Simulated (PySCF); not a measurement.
```xyz
14

C     0.2022    1.2860    0.2158
C     0.0720   -0.0176    0.0063
N     1.1197   -0.9497    0.0239
C     2.4356   -0.7216    0.2498
O     2.9586    0.3354    0.4828
O    -1.0822   -0.7047   -0.2633
C    -2.2761    0.0379   -0.3296
H    -0.6354    1.9552    0.1908
H     1.1689    1.7006    0.4180
H     0.8082   -1.8932   -0.1600
H     3.0089   -1.6671    0.1947
H    -3.0627   -0.6813   -0.5502
H    -2.4873    0.5317    0.6234
H    -2.2311    0.7879   -1.1246
```

Geometry: GFN2-xTB.

Theory: PySCF, CAM-B3LYP/def2-SVPD, SCF density, gas phase.

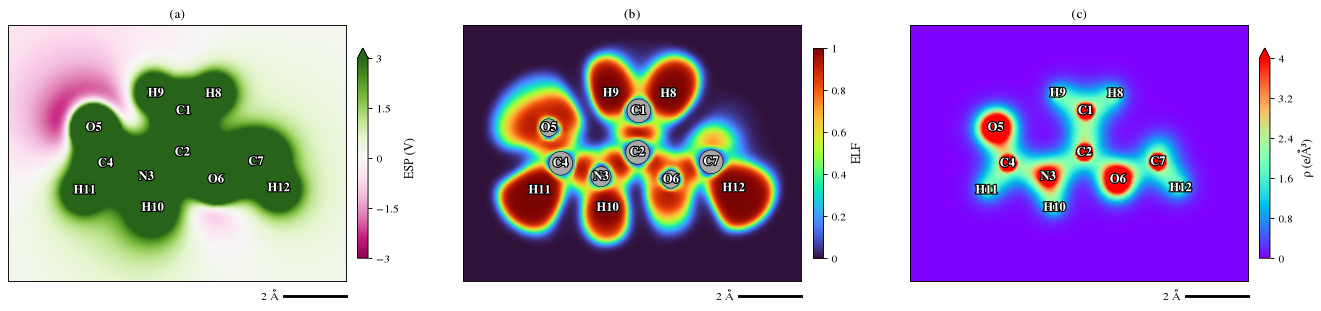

C4H7NO2 (SMILES C=C(NC=O)OC). (a) electrostatic potential; (b) ELF; (c) electron density on the plane of atoms C1, C2 and N3. Grey discs cover the atomic cores in the ELF map.

**Read the bonding off the picture.**

The section cuts through C, N, O and H sites.
C–O (1.20 Å): the density is about 3.4 e/Å³ at the midpoint; the ELF peaks at about 0.85 between the atoms: a short, multiple covalent bond.
C–C (1.33 Å): the density is about 2.3 e/Å³ at the midpoint; the ELF peaks at about 0.95 between the atoms; a multiple bond.
C–N (1.35 Å): ρ at the midpoint is about 2.4 e/Å³; the ELF peaks at about 0.95 between the atoms, as expected for localised, covalent bonding.
N–H (1.01 Å): ρ is about 2.9 e/Å³ halfway; the ELF climbs to about 1 towards the hydrogen, as it does in any bond to H; a covalent bond by its length.
C–O (1.37 Å): the density is about 2.3 e/Å³ at the midpoint, with its minimum of 1.9 e/Å³ about 0.5 Å from C; the ELF peaks at about 0.90 between the atoms; a polar covalent bond.
The ELF also peaks beside O6 and O5, away from the bonds: lone-pair regions.
Outside the dense part of the molecule the potential is most negative (−2.3 V) near O5.

The TDDFT CAM-B3LYP/def2-SVPD run behind this (14 atoms in its input) took 69 s on one thread of Arm Neoverse N1, with a peak memory of 0.91 GiB. The host was shared with other jobs, which can slow a run.
